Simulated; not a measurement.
## Run report: C$_{2}$H$_{7}$ClOSi, geometry relaxation

C$_{2}$H$_{7}$ClOSi, computed with RKS PBE-D4/6-31G*.

The input holds or restrains some coordinates. It belongs to a series of runs on one base structure; here: pulled along the bonds that form and break, towards end A. Figures and captions count atoms from 1; the log counts them from 0 in places.

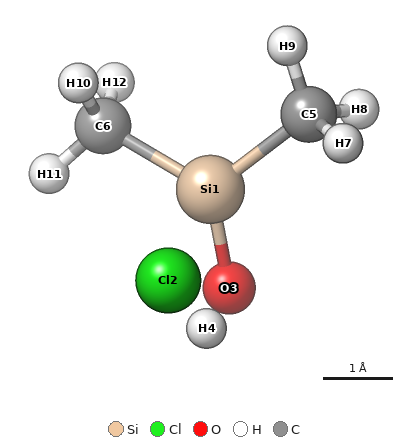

Fig. 1: The input geometry (ball-and-stick view, seen at a tilt; atoms are numbered from 1 in the order of the input).

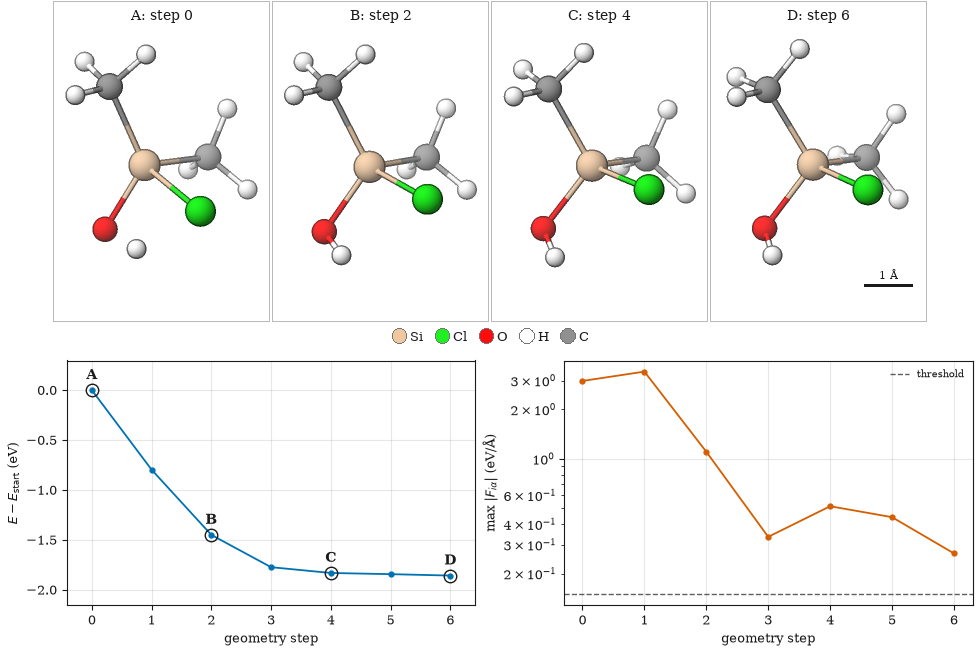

Fig. 2: Frames of the restrained relaxation (ball-and-stick view, seen at a tilt) above the curves, on which the letters mark them (the first geometry is step 0 here and step 1 in the log).

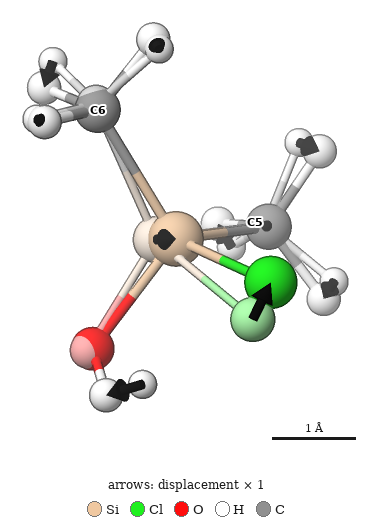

Fig. 3: Start (faint) and end (solid) with the displacements as black arrows, at true length (ball-and-stick view, seen at a tilt). The two geometries are laid on each other by the best rigid fit. Over 6 geometry steps the energy falls by 1.857 eV. The largest force component goes from 3 to 0.27 eV/Å. The atom that moves furthest after the best rigid fit is H4 (0.54 Å). By element the largest moves are H 0.54 Å, Cl 0.50 Å, Si 0.33 Å, C 0.09 Å, O 0.08 Å. Distances before and after: Si1–Cl2 2.490 → 2.123 Å, O3–H4 1.272 → 0.976 Å, Si1–O3 1.580 → 1.674 Å, Si1–C5 1.895 → 1.869 Å. New bonds form: O3–H4 (1.27 → 0.98 Å). Among the angles that change: Cl2–Si1–O3 81.1° → 101.3°, O3–Si1–C5 120.2° → 111.0°, O3–Si1–C6 120.3° → 112.1°. (Atoms are counted from 1 in the order of the input.)

The input and output of the run follow.

## The input
```yaml
crystal:
  periodic: [false, false, false]
  atoms:
    - { symbol: Si, position_ang: [-0.0913, 0.1735, -0.3811] }
    - { symbol: Cl, position_ang: [1.206, -1.5115, -1.6769] }
    - { symbol: O, position_ang: [-0.3591, 0.7243, -1.8376] }
    - { symbol: H, position_ang: [0.3297, -0.1784, -2.4101] }
    - { symbol: C, position_ang: [1.1674, 1.0312, 0.7464] }
    - { symbol: C, position_ang: [-1.4254, -0.82, 0.5242] }
    - { symbol: H, position_ang: [2.1726, 0.9284, 0.3473] }
    - { symbol: H, position_ang: [0.9518, 2.0945, 0.8104] }
    - { symbol: H, position_ang: [1.1666, 0.6295, 1.7555] }
    - { symbol: H, position_ang: [-0.9982, -1.582, 1.1692] }
    - { symbol: H, position_ang: [-2.0768, -1.316, -0.1895] }
    - { symbol: H, position_ang: [-2.0431, -0.1735, 1.1423] }
basis:
  gaussian: { orbitals: "6-31G*" }
hamiltonian:
  xc: pbe
  dispersion: d4
relax:
  f_tol: 0.15
  max_steps: 25
  restrain:
    - { distance: [3, 1], at: 2.63, k: 30.0 }
    - { distance: [0, 1], at: 2.13, k: 30.0 }
    - { distance: [3, 2], at: 0.97, k: 30.0 }
```

Command:
```bash
dft run input.yaml --threads 2 --pin off --max-ram 3072MiB --backend cpu --events-out ev --progress --plain --runs-dir out
```

## Output
```
The last accepted step is kept in [file] (removed where the run ends without a failure and the disk answers)
Engine: dft, aarch64-unknown-linux-gnu
Functional definition: PBE
  parameter kappa = 0.804
  parameter beta = 0.06672455060314922
  exchange = pbe_x(kappa = kappa, mu = beta*pi^2/3)
  correlation = pbe_c(beta = beta)
1214 factors; their error is unknown
mean field evaluation 1: about -24606.6168 eV, gradient 8.4e1 eV
mean field evaluation 2: about -24537.8538 eV, gradient 1.7e2 eV
mean field evaluation 4: about -24621.0201 eV, gradient 1.3e1 eV
mean field evaluation 8: about -24621.4228 eV, gradient 1.1e-1 eV
mean field evaluation 16: about -24621.3370 eV, gradient 1.3e-3 eV
mean field -24621.33702785 eV, -904.8174468317 hartree, gradient 2.5e-5 eV, S^2 0.000000; 0 other end points of the search recorded, 0 dependent functions left out
the calculation of the forces begins
reference -24621.33705777 eV, -904.8174479314 hartree; 29, 29 occupied and 68, 68 virtual orbitals, 1214 factors
relax step   1: F+E_penalty+E_count = -24621.61392102 eV  Δ(F+E_penalty+E_count) = +0.000e0 eV  max|allowed force component| = 2.986e0 eV/Å  E_restraint = 14.77626179 eV  max|allowed force component, restraints' pulls added| = 2.827e1 eV/Å  Δτ_max = 0.0000 Å  (29 SCF iters, accepted)
  distance H 3 - Cl 1 = 1.7557 Å
  distance Si 0 - Cl 1 = 2.4902 Å
  distance H 3 - O 2 = 1.2716 Å
these checks for a lower state are left out or cut short: starts, cluster_reference, orbital_swaps, neighbouring_geometries, increment
1214 factors; their error is unknown
mean field -24622.13951684 eV, -904.8469377584 hartree, gradient 2.7e-5 eV, S^2 0.000000; 0 other end points of the search recorded, 0 dependent functions left out
the calculation of the forces begins
reference -24622.13954644 eV, -904.8469388461 hartree; 29, 29 occupied and 68, 68 virtual orbitals, 1214 factors
relax step   2: F+E_penalty+E_count = -24622.41063834 eV  Δ(F+E_penalty+E_count) = -7.967e-1 eV  max|allowed force component| = 3.403e0 eV/Å  E_restraint = 6.00088701 eV  max|allowed force component, restraints' pulls added| = 1.755e1 eV/Å  Δτ_max = 0.1949 Å  (34 SCF iters, accepted)
  distance H 3 - Cl 1 = 2.0758 Å
  distance Si 0 - Cl 1 = 2.3992 Å
  distance H 3 - O 2 = 1.1129 Å
these checks for a lower state are left out or cut short: starts, cluster_reference, orbital_swaps, neighbouring_geometries, increment
1214 factors; their error is unknown
mean field evaluation 32: about -24622.7934 eV, gradient 2.2e-1 eV
mean field -24622.79345450 eV, -904.8709695242 hartree, gradient 8.5e-6 eV, S^2 0.000000; 0 other end points of the search recorded, 0 dependent functions left out
the calculation of the forces begins
reference -24622.79348366 eV, -904.8709705958 hartree; 29, 29 occupied and 68, 68 virtual orbitals, 1214 factors
relax step   3: F+E_penalty+E_count = -24623.06377315 eV  Δ(F+E_penalty+E_count) = -6.531e-1 eV  max|allowed force component| = 1.106e0 eV/Å  E_restraint = 1.24635422 eV  max|allowed force component, restraints' pulls added| = 6.336e0 eV/Å  Δτ_max = 0.1949 Å  (35 SCF iters, accepted)
  distance H 3 - Cl 1 = 2.3794 Å
  distance Si 0 - Cl 1 = 2.2724 Å
  distance H 3 - O 2 = 0.9638 Å
these checks for a lower state are left out or cut short: starts, cluster_reference, orbital_swaps, neighbouring_geometries, increment
1214 factors; their error is unknown
mean field -24623.11195052 eV, -904.8826740368 hartree, gradient 1.9e-5 eV, S^2 0.000000; 0 other end points of the search recorded, 0 dependent functions left out
the calculation of the forces begins
reference -24623.11197945 eV, -904.8826751001 hartree; 29, 29 occupied and 68, 68 virtual orbitals, 1214 factors
relax step   4: F+E_penalty+E_count = -24623.38720641 eV  Δ(F+E_penalty+E_count) = -3.234e-1 eV  max|allowed force component| = 3.349e-1 eV/Å  E_restraint = 0.00401704 eV  max|allowed force component, restraints' pulls added| = 6.139e-1 eV/Å  Δτ_max = 0.1947 Å  (28 SCF iters, accepted)
  distance H 3 - Cl 1 = 2.6216 Å
  distance Si 0 - Cl 1 = 2.1371 Å
  distance H 3 - O 2 = 0.9821 Å
these checks for a lower state are left out or cut short: starts, cluster_reference, orbital_swaps, neighbouring_geometries, increment
1214 factors; their error is unknown
mean field -24623.16767445 eV, -904.8847218534 hartree, gradient 2.4e-5 eV, S^2 0.000000; 0 other end points of the search recorded, 0 dependent functions left out
the calculation of the forces begins
reference -24623.16770346 eV, -904.8847229196 hartree; 29, 29 occupied and 68, 68 virtual orbitals, 1214 factors
relax step   5: F+E_penalty+E_count = -24623.44513633 eV  Δ(F+E_penalty+E_count) = -5.793e-2 eV  max|allowed force component| = 5.147e-1 eV/Å  E_restraint = 0.00382996 eV  max|allowed force component, restraints' pulls added| = 6.209e-1 eV/Å  Δτ_max = 0.1120 Å  (27 SCF iters, accepted)
  distance H 3 - Cl 1 = 2.6391 Å
  distance Si 0 - Cl 1 = 2.1202 Å
  distance H 3 - O 2 = 0.9788 Å
these checks for a lower state are left out or cut short: starts, cluster_reference, orbital_swaps, neighbouring_geometries, increment
1214 factors; their error is unknown
mean field -24623.17994207 eV, -904.8851726802 hartree, gradient 2.5e-5 eV, S^2 0.000000; 0 other end points of the search recorded, 0 dependent functions left out
the calculation of the forces begins
reference -24623.17997105 eV, -904.8851737453 hartree; 29, 29 occupied and 68, 68 virtual orbitals, 1214 factors
relax step   6: F+E_penalty+E_count = -24623.45708597 eV  Δ(F+E_penalty+E_count) = -1.195e-2 eV  max|allowed force component| = 4.415e-1 eV/Å  E_restraint = 0.00417005 eV  max|allowed force component, restraints' pulls added| = 3.471e-1 eV/Å  Δτ_max = 0.2000 Å  (34 SCF iters, accepted)
  distance H 3 - Cl 1 = 2.6409 Å
  distance Si 0 - Cl 1 = 2.1202 Å
  distance H 3 - O 2 = 0.9780 Å
these checks for a lower state are left out or cut short: starts, cluster_reference, orbital_swaps, neighbouring_geometries, increment
1214 factors; their error is unknown
mean field evaluation 64: about -24623.1934 eV, gradient 1.2e-5 eV
mean field -24623.19338142 eV, -904.8856665674 hartree, gradient 1.2e-5 eV, S^2 0.000000; 0 other end points of the search recorded, 0 dependent functions left out
the calculation of the forces begins
reference -24623.19341041 eV, -904.8856676328 hartree; 29, 29 occupied and 68, 68 virtual orbitals, 1214 factors
relax step   7: F+E_penalty+E_count = -24623.47105001 eV  Δ(F+E_penalty+E_count) = -1.396e-2 eV  max|allowed force component| = 2.656e-1 eV/Å  E_restraint = 0.00324936 eV  max|allowed force component, restraints' pulls added| = 9.631e-2 eV/Å  Δτ_max = 0.1318 Å  (27 SCF iters, accepted)
  distance H 3 - Cl 1 = 2.6416 Å
  distance Si 0 - Cl 1 = 2.1231 Å
  distance H 3 - O 2 = 0.9759 Å
1214 factors; their error is unknown
mean field -24623.19338142 eV, -904.8856665674 hartree, gradient 1.2e-5 eV, S^2 0.000000; 1 other end points of the search recorded, 0 dependent functions left out
the calculation of the forces begins
reference -24623.19341041 eV, -904.8856676328 hartree; 29, 29 occupied and 68, 68 virtual orbitals, 1214 factors
Total energy: -24623.47107900 eV, -904.8958717650 hartree
Atom 0 at     0.108913    -0.090313    -0.397284 Å, force     0.175651    -0.252191    -0.096959 eV/Å
Atom 1 at     1.240128    -1.692029    -1.211203 Å, force     0.027761    -0.067327     0.258097 eV/Å
Atom 2 at    -0.309721     0.752151    -1.781703 Å, force    -0.085586     0.150880     0.054098 eV/Å
Atom 3 at    -0.004774     0.220860    -2.541322 Å, force    -0.081893     0.140717    -0.265599 eV/Å
Atom 4 at     1.199332     0.945955     0.712381 Å, force     0.000105     0.006722     0.004029 eV/Å
Atom 5 at    -1.386017    -0.806424     0.468350 Å, force    -0.019257    -0.014359     0.022209 eV/Å
Atom 6 at     2.149901     1.183540     0.208916 Å, force     0.006093     0.009414    -0.004634 eV/Å
Atom 7 at     0.686984     1.896265     0.941849 Å, force     0.006953     0.024567     0.026735 eV/Å
Atom 8 at     1.423179     0.435831     1.663944 Å, force    -0.005422    -0.011431    -0.007223 eV/Å
Atom 9 at    -1.099203    -1.450921     1.316347 Å, force     0.015085     0.017340    -0.004075 eV/Å
Atom 10 at    -1.987660    -1.404427    -0.234788 Å, force    -0.009719    -0.009006    -0.000217 eV/Å
Atom 11 at    -2.020860     0.009513     0.854614 Å, force    -0.029770     0.004674     0.013539 eV/Å
Dipole moment:    -0.143344     0.131798     0.254273 e Å
```

## Trajectory as extended XYZ (Å, eV, eV/Å), 7 frames, from step=1 to step=7
```
12
Properties=species:S:1:pos:R:3:forces:R:3 step=1 energy=-24621.61392
Si   -0.0913    0.1735   -0.3811    1.1172  -1.7897   1.4657
Cl    1.2060   -1.5115   -1.6769   -0.1359   0.0912   0.6510
O    -0.3591    0.7243   -1.8376    0.6327  -0.4518  -2.9859
H     0.3297   -0.1784   -2.4101   -1.4950   1.9297   1.3538
C     1.1674    1.0312    0.7464   -0.5237  -0.3247  -0.4140
C    -1.4254   -0.8200    0.5242    0.4473   0.4206  -0.4645
H     2.1726    0.9284    0.3473    0.4359  -0.0810  -0.3302
H     0.9518    2.0945    0.8104   -0.1774   0.5901  -0.0110
H     1.1666    0.6295    1.7555   -0.0980  -0.2857   0.4887
H    -0.9982   -1.5820    1.1692    0.3663  -0.3267   0.3375
H    -2.0768   -1.3160   -0.1895   -0.2667  -0.1954  -0.4322
H    -2.0431   -0.1735    1.1423   -0.3027   0.4233   0.3410
12
Properties=species:S:1:pos:R:3:forces:R:3 step=2 energy=-24622.41064
Si   -0.0370    0.1011   -0.4192    1.3567  -2.1907   2.0027
Cl    1.2450   -1.5826   -1.5495   -0.4950   0.5483   1.0674
O    -0.3496    0.7146   -1.8608    0.8029  -0.6497  -3.4027
H     0.2248   -0.0233   -2.4642   -1.6955   2.2175   1.3684
C     1.1635    1.0260    0.7412   -0.3538  -0.2189  -0.5296
C    -1.4192   -0.8177    0.5191    0.3379   0.3423  -0.5049
H     2.1757    0.9282    0.3451    0.3480  -0.0355  -0.1908
H     0.9488    2.0971    0.8088   -0.2092   0.2941  -0.0860
H     1.1652    0.6269    1.7580   -0.1311  -0.2620   0.2542
H    -0.9956   -1.5840    1.1713    0.2804  -0.2204   0.1970
H    -2.0784   -1.3171   -0.1928   -0.1919  -0.1770  -0.2904
H    -2.0429   -0.1693    1.1432   -0.0493   0.3519   0.1147
12
Properties=species:S:1:pos:R:3:forces:R:3 step=3 energy=-24623.06377
Si    0.0277    0.0121   -0.4435    0.6845  -1.1056   0.9889
Cl    1.2667   -1.6312   -1.4069   -0.5680   0.6564   1.0036
O    -0.3380    0.7039   -1.8969   -0.6962   1.0078   0.3071
H     0.1208    0.1312   -2.5217    0.2486  -0.2401  -0.9602
C     1.1612    1.0211    0.7330   -0.1369  -0.3005  -0.4920
C    -1.4136   -0.8161    0.5117    0.3630   0.0989  -0.4462
H     2.1814    0.9286    0.3433    0.2816   0.0269  -0.0548
H     0.9440    2.0981    0.8057   -0.2672   0.0179  -0.1960
H     1.1627    0.6223    1.7578   -0.1171  -0.1998   0.0321
H    -0.9922   -1.5863    1.1720    0.1315  -0.1287   0.0886
H    -2.0810   -1.3201   -0.1964   -0.1134  -0.1387  -0.1730
H    -2.0394   -0.1635    1.1419    0.1897   0.3054  -0.0981
12
Properties=species:S:1:pos:R:3:forces:R:3 step=4 energy=-24623.38721
Si    0.0645   -0.0410   -0.4394   -0.0264   0.0319   0.1969
Cl    1.2525   -1.6402   -1.2129   -0.0954   0.0651   0.3113
O    -0.3638    0.7448   -1.8735    0.1117  -0.1528   0.3349
H     0.0552    0.2344   -2.6005   -0.1729   0.2450  -0.0589
C     1.1750    0.9989    0.7111   -0.1207  -0.1405  -0.2218
C    -1.3964   -0.8322    0.4910    0.2134   0.1015  -0.1386
H     2.2108    0.9358    0.3422    0.0680   0.0351   0.0024
H     0.9085    2.0708    0.7715   -0.1544  -0.1476  -0.1499
H     1.1567    0.5980    1.7399   -0.0167  -0.0762  -0.0573
H    -0.9861   -1.5995    1.1702   -0.0003  -0.0249   0.0119
H    -2.0820   -1.3341   -0.2090    0.0067  -0.0316  -0.0615
H    -1.9946   -0.1357    1.1096    0.1869   0.0950  -0.1693
12
Properties=species:S:1:pos:R:3:forces:R:3 step=5 energy=-24623.44514
Si    0.0792   -0.0618   -0.4230    0.1857  -0.3202   0.5147
Cl    1.2449   -1.6581   -1.1900    0.0434  -0.0981   0.1663
O    -0.3564    0.7465   -1.8089   -0.0782   0.1931  -0.3039
H     0.0392    0.2517   -2.5551   -0.1448   0.2214  -0.2076
C     1.1834    0.9769    0.6996   -0.0442  -0.0024  -0.0858
C    -1.3861   -0.8317    0.4776    0.1191   0.1089   0.0546
H     2.2158    1.0072    0.3007   -0.1595   0.0272   0.0543
H     0.8095    2.0185    0.7753    0.0303  -0.1889  -0.0079
H     1.2140    0.5407    1.7151    0.0327   0.0564  -0.0627
H    -1.0135   -1.5764    1.2061   -0.0720   0.0749  -0.0334
H    -2.0602   -1.3443   -0.2280    0.0197   0.0108  -0.0005
H    -1.9697   -0.0692    1.0306    0.0677  -0.0830  -0.0882
12
Properties=species:S:1:pos:R:3:forces:R:3 step=6 energy=-24623.45709
Si    0.1408   -0.0970   -0.3903   -0.1932   0.1087  -0.4415
Cl    1.2521   -1.6971   -1.2270    0.0553  -0.0794   0.3324
O    -0.2806    0.7558   -1.7827    0.0717  -0.0407   0.2293
H    -0.1144    0.1485   -2.5310   -0.1080   0.2116  -0.2247
C     1.1992    0.9631    0.7248    0.1324  -0.0465   0.0601
C    -1.3766   -0.7995    0.4535    0.0988  -0.1555   0.0426
H     2.1730    1.1723    0.2542    0.0121   0.0034  -0.0155
H     0.7043    1.9305    0.9208   -0.0482  -0.0363  -0.0204
H     1.3819    0.4682    1.6941    0.0003   0.0112  -0.0111
H    -1.0884   -1.4930    1.2598   -0.0296  -0.0358   0.0630
H    -1.9978   -1.3528   -0.2692   -0.0017  -0.0090  -0.0052
H    -1.9934    0.0013    0.8932    0.0099   0.0684  -0.0091
12
Properties=species:S:1:pos:R:3:forces:R:3 step=7 energy=-24623.47105
Si    0.1089   -0.0903   -0.3973    0.1757  -0.2522  -0.0970
Cl    1.2401   -1.6920   -1.2112    0.0278  -0.0673   0.2581
O    -0.3097    0.7522   -1.7817   -0.0856   0.1509   0.0541
H    -0.0048    0.2209   -2.5413   -0.0819   0.1407  -0.2656
C     1.1993    0.9460    0.7124    0.0001   0.0067   0.0040
C    -1.3860   -0.8064    0.4683   -0.0193  -0.0144   0.0222
H     2.1499    1.1835    0.2089    0.0061   0.0094  -0.0046
H     0.6870    1.8963    0.9418    0.0070   0.0246   0.0267
H     1.4232    0.4358    1.6639   -0.0054  -0.0114  -0.0072
H    -1.0992   -1.4509    1.3163    0.0151   0.0173  -0.0041
H    -1.9877   -1.4044   -0.2348   -0.0097  -0.0090  -0.0002
H    -2.0209    0.0095    0.8546   -0.0298   0.0047   0.0135
```

## Summary

- outcome: converged under the restraints of the input
- total energy: −24623.4711 eV
- mean-field energy: −24623.1934 eV
- largest force (length of the vector) at the end, held atoms and coordinates included: 0.322 eV/Å
- hardware: 2 threads of Arm Neoverse V1, 24 GiB of memory available, shared host
- wall time: 19 s (CPU time 36 s)
- peak memory: 0.15 GiB
